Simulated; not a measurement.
Ligand exchange: CH5GaO + SiH2(CH3)(OH) → CH5GaO2 + SiH3(CH3)

Species: CH5GaO `C[O][GaH2]`, singlet; SiH2(CH3)(OH), singlet; CH5GaO2 `C[O][GaH][OH]`, singlet; SiH3(CH3) (methylsilane), singlet. The partners trade H for OH: Ga–H and Si–OH bonds give way to Ga–OH and Si–H.

Shapes, held fixed at every level: PBE0-D4/def2-TZVP. Flexible molecules stand in one conformer, not always the lowest. Programs: an electronic-structure code. The zero-point and thermal change to 298 K, harmonic and unscaled (PBE0-D4/def2-TZVP), is +2.0 kJ/mol.

| level | kind | ΔH(298 K) (kJ/mol) | less CCSD(T)/def2-TZVPP |
| --- | --- | --- | --- |
| HF/def2-TZVPP | Hartree–Fock | +34.1 | +10.5 |
| SPW92/def2-TZVPP | LDA | +29.7 | +6.1 |
| BHLYP-D4/def2-TZVPP | global hybrid | +32.6 | +9.0 |
| PBE0-D4/def2-TZVPP | global hybrid | +28.4 | +4.8 |
| wB97M-V/def2-TZVPP | range-separated hybrid | +31.9 | +8.3 |
| wB97X-V/def2-TZVPP | range-separated hybrid | +27.6 | +4.0 |
| CCSD(T)/def2-TZVPP | coupled cluster or CI | +23.6 | 0.0 |

The highest level, CCSD(T)/def2-TZVPP, gives ΔH(298 K) = +23.6 kJ/mol; the levels span +23.6 to +34.1. The column of differences is taken from that level and isn't an error. No measured value is set beside it here. Relativity is left out for Ga unless named. Correlated rows may include outer-core shells of Ga, which these sets cover unevenly.

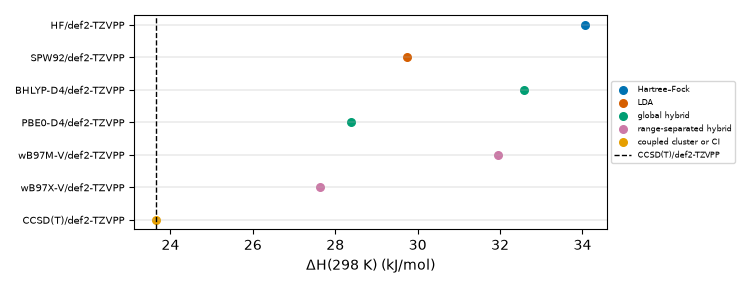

The values of the table, level by level.

Run times: 28 timed runs behind this (inputs of 8 to 9 atoms) needed 0.4 s to 2.7 min of wall time each (median 5.7 s), on 2 to 4 threads of AMD EPYC 7R13 or Arm Neoverse V2 (where recorded), plus one NVIDIA H100 GPU for 2 of the runs. Some hosts and some GPUs were shared, and the program was a development build.
